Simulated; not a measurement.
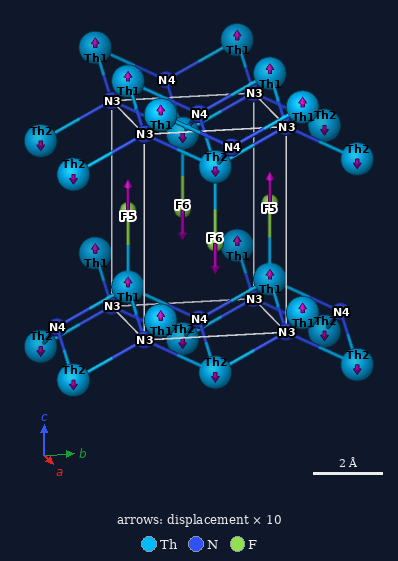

This is a relaxation of crystalline ThNF (built on the PbFCl type) (coarse preliminary run). The starting structure is drawn; purple arrows show the displacements, magnified 10 times.

Style: ball-and-stick. Shown: the cell of the calculation, slightly off an axis.

Case: volume 18.259 Å^3/atom.

These are results of DFT PBE, scalar-relativistic, plane waves, PAW, not measurements. Set-up: plane-wave cutoff 420 eV; k-point mesh 6 × 6 × 4; occupations gaussian; smearing width 0.05 eV; no spin polarisation; cell relaxed at fixed volume; force threshold 0.04 eV/Å; at most 40 steps.

### Which element moves most?

Fluorine: up to 0.095 Å, against 0.031 Å for thorium.

### Describe the change and its energy.

After 3 accepted moves (5 points after the start) the energy has fallen by 53.0 meV per cell of the calculation. The largest force component goes from 0.43 to 0.01 eV/Å. Pressure: −1.50 GPa at the start and −5.10 GPa at the end. The line search rejected the trial step at point 1 of the run. At 1 point the geometry stayed and the basis and grid were re-selected for the new cell (energy shift of less than 0.05 meV per cell of the calculation at most each time). The largest moves relative to the cell, 0.095 Å, are those of F5 and F6. F6 goes along −c. By element the largest moves are F 0.095 Å, Th 0.031 Å. N stays in place. The drawn cell changes at constant volume: a = b 4.224 → 4.220 Å (−0.1 %), c 6.141 → 6.152 Å (+0.2 %). Among the contacts that change: Th1–F5 2.286 → 2.354 Å, Th1–N3 2.374 → 2.388 Å. The space group stays P4/nmm (No. 129). The run took of the order of 60 core-seconds on a shared host.
